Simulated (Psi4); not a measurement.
# BNH3Cl (SMILES NBCl): PBE0/aug-cc-pVDZ

What is the vertical singlet–triplet gap of BNH3Cl at PBE0/aug-cc-pVDZ? 

The results are computed with Psi4 1.11.

1 further run of the same task is left out (set aside as unsound or not needed). Runs told in other sessions of the task aren't counted.

### 1 The structure to begin with

The species is BNH3Cl (6 atoms), meant as a singlet with charge 0. As SMILES, `NBCl`. The shape is that of a PBE0-D4/def2-TZVP optimisation.

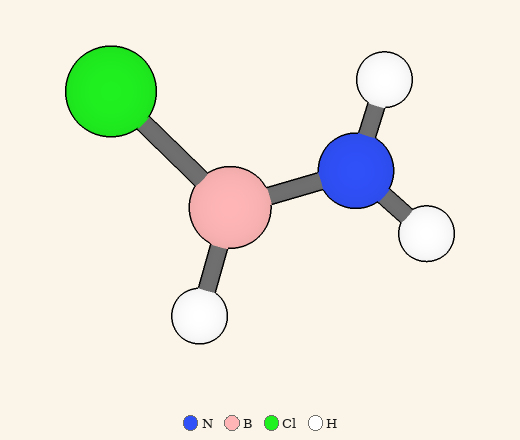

The structure, seen from a chosen angle (nitrogen blue, boron pink, chlorine green, hydrogen white).

### 2 The energy at PBE0/aug-cc-pVDZ

job.json reads:

```json
{
  "schema_name": "qcschema_input",
  "schema_version": 1,
  "molecule": {
    "schema_name": "qcschema_molecule",
    "schema_version": 2,
    "symbols": ["N", "B", "Cl", "H", "H", "H"],
    "geometry": [-0.74757565, -0.01473986, -1.24343979, 0.69844278, -0.30027748, 0.91406053, 1.00136587, 2.24745128, 3.05379742, -0.96716183, -1.41597179, -2.50691068, -1.66031337, 1.59587371, -1.67845474, 1.75517762, -2.23346731, 1.37401987],
    "molecular_charge": 0,
    "molecular_multiplicity": 1,
    "fix_symmetry": "c1",
    "fix_com": true,
    "fix_orientation": true
  },
  "driver": "energy",
  "model": {
    "method": "pbe0",
    "basis": "aug-cc-pVDZ"
  },
  "keywords": {
    "puream": true,
    "e_convergence": 1e-09,
    "d_convergence": 1e-08,
    "scf_type": "pk",
    "dft_radial_points": 99,
    "dft_spherical_points": 590,
    "scf_properties": ["MULLIKEN_CHARGES", "LOWDIN_CHARGES", "DIPOLE"]
  }
}
```

On the command line:

```sh
psi4 --qcschema job.json -n 1 --memory 2200MB
```

stdout:

```text
[...]
  Running in c1 symmetry.
[...]
  Nuclear repulsion =   85.398153575896458
[...]
  Multiplicity = 1
[...]
  Nalpha       = 16
  Nbeta        = 16
[...]
    Number of basis functions: 100
[...]
   @RKS iter   1:  -541.16574334168899   -2.14453e-01   7.95570e-03 DIIS/ADIIS
[...]
   @RKS iter  11:  -541.45941553419550   -9.43601e-12   2.40387e-09 DIIS
[...]
    Orbital Energies [Eh]
    ---------------------
    Doubly Occupied:
       1A   -101.705352     2A    -14.411789     3A     -9.521930
       4A     -7.253890     5A     -7.248879     6A     -7.247586
       7A     -6.828447     8A     -0.920505     9A     -0.843522
      10A     -0.558195    11A     -0.547294    12A     -0.448336
      13A     -0.384664    14A     -0.368496    15A     -0.317287
      16A     -0.310666
[...]
  @RKS Final Energy:  -541.45941553419550
   => Energetics <=
    Nuclear Repulsion Energy =             85.3981535758964583
    One-Electron Energy =                -914.3643391759403585
    Two-Electron Energy =                 317.8545115959219629
    DFT Exchange-Correlation Energy =     -30.3477415300735700
    Empirical Dispersion Energy =           0.0000000000000000
    VV10 Nonlocal Energy =                  0.0000000000000000
    Total Energy =                       -541.4594155341955002
[...]
 Multipole Moments:
 ------------------------------------------------------------------------------------
     Multipole            Electronic (a.u.)      Nuclear  (a.u.)        Total (a.u.)
 ------------------------------------------------------------------------------------
 L = 1.  Multiply by 2.5417464519 to convert [e a0] to [Debye]
 Dipole X            :        -14.8582585           14.4101066           -0.4481520
 Dipole Y            :        -34.8474824           34.5485399           -0.2989425
 Dipole Z            :        -45.8887848           44.9694347           -0.9193501
 Magnitude           :                                                    1.0655568
[...]
  Mulliken Charges: (a.u.)
   Center  Symbol    Alpha    Beta     Spin     Total
       1     N     3.46365  3.46365  0.00000  0.07270
       2     B     2.58451  2.58451  0.00000 -0.16903
       3    CL     8.64385  8.64385  0.00000 -0.28770
       4     H     0.51714  0.51714  0.00000 -0.03428
       5     H     0.49117  0.49117  0.00000  0.01765
       6     H     0.29967  0.29967  0.00000  0.40066
   Total alpha = 16.00000, Total beta = 16.00000, Total charge = -0.00000
  Lowdin Charges: (a.u.)
   Center  Symbol    Alpha    Beta     Spin     Total
[...]
```

The result, in JSON:

```text
{
 "driver": "energy",
 "model": {
  "method": "pbe0",
  "basis": "aug-cc-pVDZ"
 },
 "success": true,
 "return_result": -541.4594155341955,
 "properties": {
  "calcinfo_nbasis": 100,
  "calcinfo_nmo": 100,
  "calcinfo_nalpha": 16,
  "calcinfo_nbeta": 16,
  "calcinfo_natom": 6,
  "nuclear_repulsion_energy": 85.39815357589646,
  "return_energy": -541.4594155341955,
  "scf_one_electron_energy": -914.3643391759404,
  "scf_two_electron_energy": 317.85451159592196,
  "scf_xc_energy": -30.34774153007357,
  "scf_dipole_moment": [-0.44815196419344083, -0.2989424908035758, -0.919350097522198],
  "scf_total_energy": -541.4594155341955,
  "scf_iterations": 11
 }
}
```

It took 17 s on 1 thread of Intel Xeon 6975P-C (Granite Rapids), shared host; peak memory 0.97 GiB.

### 3 The triplet: energy and gradient at UPBE0/aug-cc-pVDZ

run.py reads:

```python
import psi4

psi4.set_memory('2200 MB')
psi4.set_num_threads(1)
psi4.set_output_file('output.dat', False)

geom = psi4.geometry("""
0 3
N     -0.395600    -0.007800    -0.658000
B      0.369600    -0.158900     0.483700
Cl     0.529900     1.189300     1.616000
H     -0.511800    -0.749300    -1.326600
H     -0.878600     0.844500    -0.888200
H      0.928800    -1.181900     0.727100
symmetry c1
no_reorient
no_com
""")

options = {'basis': 'aug-cc-pVDZ', 'reference': 'uks', 'puream': True, 'e_convergence': 1e-09, 'd_convergence': 1e-08, 'scf_type': 'pk', 'dft_radial_points': 99, 'dft_spherical_points': 590, 'maxiter': 100}
psi4.set_options(options)

e, wfn = psi4.gradient("PBE0", molecule=geom, return_wfn=True)
print('gradient / Eh bohr^-1')
print(e.np.round(6))
print(f'energy = {wfn.energy():.10f} Eh')
```

On the command line:

```sh
python run.py
```

output.dat, cut to the lines that bear on the results:

```text
[...]
  Running in c1 symmetry.
[...]
  Nuclear repulsion =   85.398153537645058
[...]
  Multiplicity = 3
[...]
  Nalpha       = 17
  Nbeta        = 15
[...]
    Number of basis functions: 100
[...]
   @UKS iter   1:  -540.71534930250209    2.35941e-01   9.64842e-03 ADIIS/DIIS
[...]
   @UKS iter  18:  -541.23255501935375   -3.14913e-11   8.28628e-09 DIIS
[...]
   @S^2 Observed:                2.008771817E+00
[...]
  @UKS Final Energy:  -541.23255501935375
   => Energetics <=
    Nuclear Repulsion Energy =             85.3981535376450580
    One-Electron Energy =                -913.5531239323206592
    Two-Electron Energy =                 317.2490938191131136
    DFT Exchange-Correlation Energy =     -30.3266784437912129
    Empirical Dispersion Energy =           0.0000000000000000
    VV10 Nonlocal Energy =                  0.0000000000000000
    Total Energy =                       -541.2325550193537538
  UHF NO Occupations:
  HONO-2 :   15  A 1.9983695
  HONO-1 :   16  A 1.0000000
[...]
 Multipole Moments:
 ------------------------------------------------------------------------------------
     Multipole            Electronic (a.u.)      Nuclear  (a.u.)        Total (a.u.)
 ------------------------------------------------------------------------------------
 L = 1.  Multiply by 2.5417464519 to convert [e a0] to [Debye]
 Dipole X            :        -15.4676676           14.4101066           -1.0575611
 Dipole Y            :        -34.3663002           34.5485399            0.1822397
 Dipole Z            :        -46.5648585           44.9694347           -1.5954238
 Magnitude           :                                                    1.9227646
[...]
  -Total Gradient:
     Atom            X                  Y                   Z
    ------   -----------------  -----------------  -----------------
       1        0.063245401594    -0.023802110220     0.087057652770
       2       -0.075566176668     0.040943534121    -0.095918246349
       3        0.004930896109    -0.017290578386    -0.003188053304
       4        0.001321889929     0.006398896375     0.006304237235
       5        0.005808979200    -0.008127862914     0.004119395409
       6        0.000254078525     0.001873429598     0.001613988257
[...]
```

On the terminal:

```text
gradient / Eh bohr^-1
[[ 0.063245 -0.023802  0.087058]
 [-0.075566  0.040944 -0.095918]
 [ 0.004931 -0.017291 -0.003188]
 [ 0.001322  0.006399  0.006304]
 [ 0.005809 -0.008128  0.004119]
 [ 0.000254  0.001873  0.001614]]
energy = -541.2325550194 Eh
```

Run time: 38 s. Hardware: 1 thread of Intel Xeon 6975P-C (Granite Rapids), shared host; peak memory 0.98 GiB.

### 4 Results

Level: PBE0/aug-cc-pVDZ.

```
                                        quantity          value
                           singlet: total energy  -541.45942 Eh
                          singlet: dipole moment         2.71 D
                            singlet: HOMO energy       -8.45 eV
                            singlet: LUMO energy       -0.19 eV
                          singlet: HOMO–LUMO gap        8.26 eV
                           triplet: total energy  -541.23256 Eh
                          triplet: dipole moment         4.89 D
     triplet: HOMO energy (highest over α and β)       -2.43 eV
                                   triplet: ⟨S²⟩          2.009
               triplet: largest force on an atom     6.623 eV/Å
vertical energy of the triplet above the singlet       6.173 eV
```

At this shape the triplet lies 6.17 eV (596 kJ/mol) above the singlet.
